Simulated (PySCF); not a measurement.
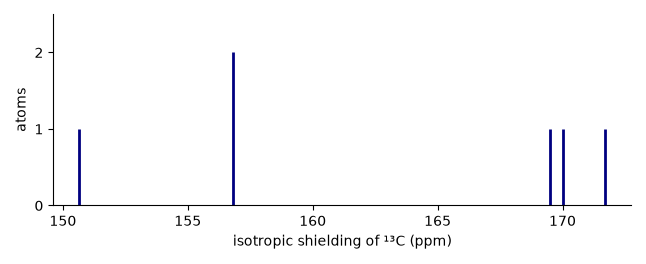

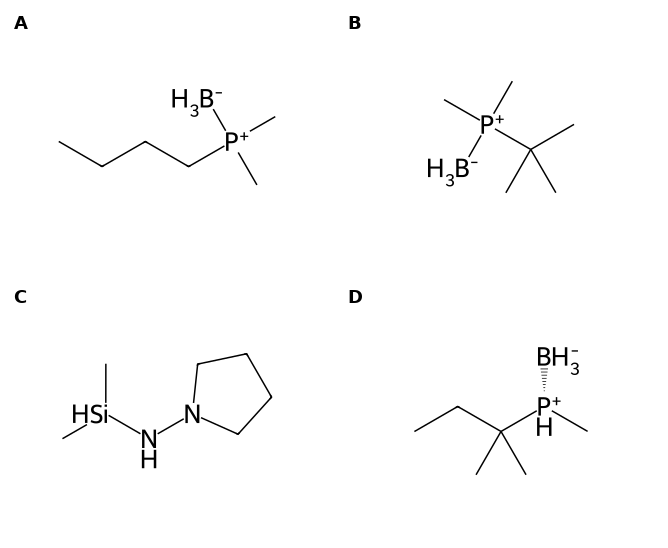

The sticks are computed shieldings of one of the molecules, for one fixed geometry (GFN2-xTB) with near-equal lines merged to their mean. Low shielding means a high chemical shift. Method: GIAO PBE0/pcSseg-1 NMR shielding, non-relativistic, gas phase (PySCF 2.14.0).

Which molecule gives this pattern?

Answer. A, `[BH3-][P+](C)(C)CCCC`. Its 6 C atoms give lines at 150.7, 156.8 (2 atoms), 169.5, 170.0, 171.7 ppm.

The geometry is semi-empirical. Around B, P, Si such bond lengths and angles can be off by a tenth of an ångström or more and by several degrees, and values that hang on the shape move with them.

Cost: 4 timed runs behind this (PBE0/pcSseg-1 NMR shielding; inputs of 25 to 26 atoms) took 41 to 90 s of wall time each, on one thread of Arm Neoverse V1 or Arm Neoverse V2. The hosts were shared with other jobs, which can slow a run.
